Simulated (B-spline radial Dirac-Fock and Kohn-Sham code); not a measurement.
Atomic Fm, P2 (6p1/2) edge at 40.7 eV (a computed orbital energy). The calculation used first Born approximation, a Dirac–Hartree–Slater potential with a Latter tail, continuum alone (no white lines) (a B-spline radial atomic code).

A figure with this caption is to be made: «The generalised oscillator strength of one subshell against momentum transfer and energy above the edge (a Bethe surface; one row an energy, not to scale).» What will it show?

At 100 eV above the edge the optical limit (small q) is 1.90 keV⁻¹; the strength rises to 12.3 keV⁻¹ at q ≈ 2.5 bohr⁻¹ (the Bethe ridge) and has dropped to half near q ≈ 3.7 bohr⁻¹. At 20 eV above the edge the optical limit is 24.1 keV⁻¹.

The computed plot:

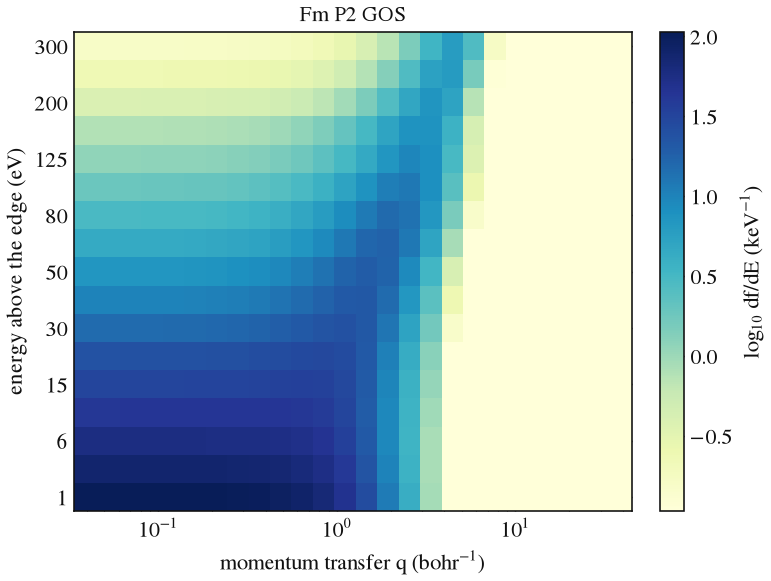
